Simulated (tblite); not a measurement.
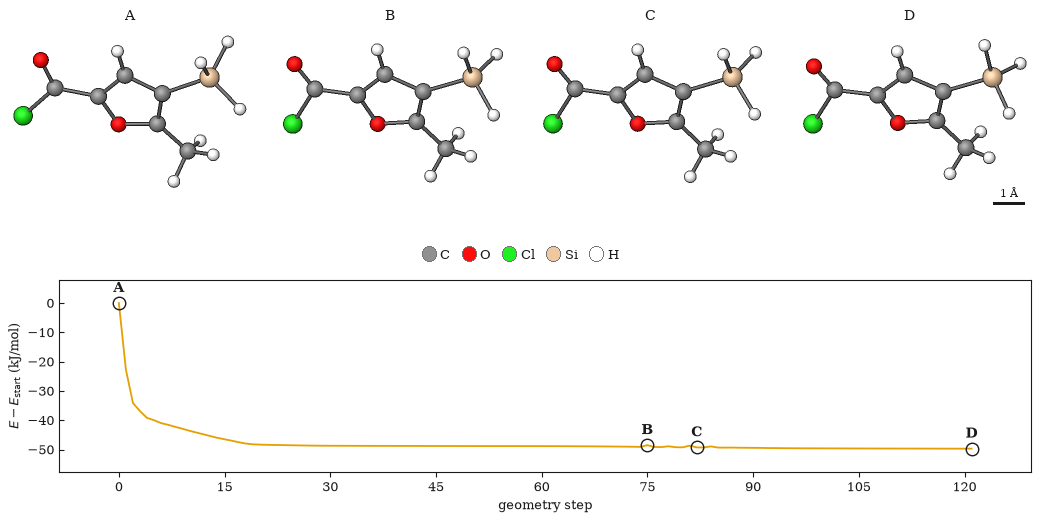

Frames of a relaxation of C$_{6}$H$_{7}$ClO$_{2}$Si, marked on the history of the run. Style: ball-and-stick. Shown from a free direction.

All numbers below come from GFN2-xTB geometry optimisation, gas phase (tblite). 

> Describe the path.

After 121 geometry steps the energy has fallen by 49.7 kJ/mol. The largest move after the best rigid fit is that of an H atom, 0.87 Å. Largest moves by element: H 0.87 Å, Cl 0.42 Å, O 0.31 Å, C 0.14 Å, Si 0.11 Å. Among the contacts that change: C–O 1.266 → 1.193 Å, C–C 1.469 → 1.434 Å, H–Si 1.498 → 1.465 Å, C–H 1.117 → 1.087 Å. Bond angles that change, for instance: C–C–O 117.3° → 127.7°, C–C–Cl 122.2° → 112.1°, H–Si–H 105.0° → 111.2°. Groups turn about C–Si by about 35°. Cost: 1.1 s on 1 thread of Arm Neoverse V1, with other jobs on the host. From step 0 to 75: an H atom moves most (0.56 Å), energy −48.5 kJ/mol. From step 75 to 82: an H atom moves most (0.08 Å), energy −0.76 kJ/mol. From step 82 to 121: an H atom moves most (0.40 Å), energy −0.43 kJ/mol.

```json
{"step": "0", "E − E(0), kJ/mol": "0.00"}
{"step": "1", "E − E(0), kJ/mol": "-22.73"}
{"step": "2", "E − E(0), kJ/mol": "-34.11"}
{"step": "3", "E − E(0), kJ/mol": "-36.88"}
{"step": "4", "E − E(0), kJ/mol": "-39.20"}
{"step": "5", "E − E(0), kJ/mol": "-39.99"}
{"step": "6", "E − E(0), kJ/mol": "-40.98"}
{"step": "7", "E − E(0), kJ/mol": "-41.56"}
{"step": "8", "E − E(0), kJ/mol": "-42.25"}
{"step": "9", "E − E(0), kJ/mol": "-42.89"}
{"step": "10", "E − E(0), kJ/mol": "-43.57"}
{"step": "16", "E − E(0), kJ/mol": "-46.97"}
{"step": "22", "E − E(0), kJ/mol": "-48.43"}
{"step": "28", "E − E(0), kJ/mol": "-48.67"}
{"step": "33", "E − E(0), kJ/mol": "-48.72"}
{"step": "39", "E − E(0), kJ/mol": "-48.75"}
{"step": "45", "E − E(0), kJ/mol": "-48.78"}
{"step": "51", "E − E(0), kJ/mol": "-48.81"}
{"step": "57", "E − E(0), kJ/mol": "-48.82"}
{"step": "63", "E − E(0), kJ/mol": "-48.85"}
{"step": "68", "E − E(0), kJ/mol": "-48.92"}
{"step": "74", "E − E(0), kJ/mol": "-49.08"}
{"step": "80", "E − E(0), kJ/mol": "-49.24"}
{"step": "86", "E − E(0), kJ/mol": "-49.34"}
{"step": "92", "E − E(0), kJ/mol": "-49.48"}
{"step": "98", "E − E(0), kJ/mol": "-49.57"}
{"step": "103", "E − E(0), kJ/mol": "-49.61"}
{"step": "109", "E − E(0), kJ/mol": "-49.65"}
{"step": "115", "E − E(0), kJ/mol": "-49.67"}
{"step": "121", "E − E(0), kJ/mol": "-49.70"}
```
